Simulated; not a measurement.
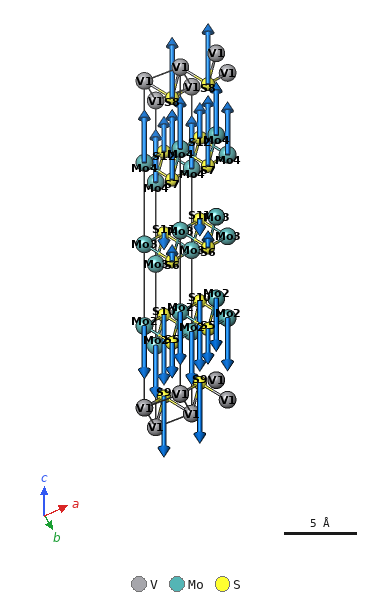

A relaxation of crystalline VMo3S8 (a generated structure, set up in P-3m1) (coarse preliminary run). The starting structure is drawn; blue arrows show the displacements (the part carried along by the change of the cell is left out), 30 times their true length.

The picture is a ball-and-stick view of the cell of the calculation, repeated 2 × 1 × 1 with one cell outlined, seen from a free direction.

Method: DFT PBE, scalar-relativistic, plane waves, PAW.

Input
```yaml
crystal:
  lattice:
    - [3.44367352, 0.0, 0.0]
    - [-1.72183676, 2.98230875, 0.0]
    - [0.0, 0.0, 24.99529508]
  atoms:
    - { symbol: V, position: [0.0, 0.0, 0.0], spin: -2.0 }
    - { symbol: Mo, position: [0.0, 0.0, 0.25], spin: 1.0 }
    - { symbol: Mo, position: [0.0, 0.0, 0.5], spin: 1.0 }
    - { symbol: Mo, position: [0.0, 0.0, 0.75], spin: 1.0 }
    - { symbol: S, position: [0.66666667, 0.33333333, 0.19015583] }
    - { symbol: S, position: [0.66666667, 0.33333333, 0.44015583] }
    - { symbol: S, position: [0.66666667, 0.33333333, 0.69015583] }
    - { symbol: S, position: [0.66666667, 0.33333333, 0.94015583] }
    - { symbol: S, position: [0.33333333, 0.66666667, 0.05984417] }
    - { symbol: S, position: [0.33333333, 0.66666667, 0.30984417] }
    - { symbol: S, position: [0.33333333, 0.66666667, 0.55984417] }
    - { symbol: S, position: [0.33333333, 0.66666667, 0.80984417] }
basis:
  ecutwfc: 420
kpoints:
  mp_grid: { grid: [6, 6, 1] }
hamiltonian:
  xc: pbe
scf:
  occupations: { method: gaussian, width: 0.1 }
  lower_state_search: "off"
output:
  forces: true
  stress: true
  eigenvalues: true
  populations: true
magnetization:
  spin_polarized: true
relax:
  adjacent_minimum: "off"
  f_tol: 0.04
  max_steps: 70
  cell: { stress_tol: 0.4 }
```

Run as
```bash
dft run input.yaml --threads 4 --pin off --max-ram 8192MiB --backend cpu --events-out ev --progress --plain --runs-dir out
```

### What did the optimiser do to the structure, and how much energy did it gain?

After 5 accepted moves (6 points after the start) the energy has fallen by 114 meV per atom. Largest force component: 1.4 eV/Å at the start, 0.026 eV/Å at the end. Pressure: −9.23 GPa at the start and 0.10 GPa at the end. The SCF was repeated once at an unchanged geometry on a basis and grid sized afresh for the cell, which shifted the energy by less than 0.05 meV per atom at most. The largest moves relative to the cell, 0.18 Å, are those of S7 and S10. S7 goes along +c. Largest moves by element: S 0.18 Å, Mo 0.14 Å. V stays in place. Cell: a = b 3.444 → 3.201 Å (−7.1 %), c 24.995 → 27.054 Å (+8.2 %). Volume −6.5 %. Near-neighbour distances that change, for instance: V1–S8 2.488 → 2.357 Å, Mo2–S10 2.488 → 2.428 Å. Bond angles that change, for instance: S6–Mo3–S11 92.4° → 97.5°, Mo3–S6–Mo3 87.6° → 82.5°, S6–Mo3–S6 87.6° → 82.5°. The space group stays P-3m1 (No. 164).

Limits of the set-up: without a dispersion correction the spacing of layers or molecules that only dispersion holds together is unreliable.

The PBE cell relaxation behind this (12 atoms in its input) took 42 s (wall time) on 4 threads of Arm Neoverse V2, with a peak memory of 0.86 GiB. The host was shared with other jobs. The program was a development build.
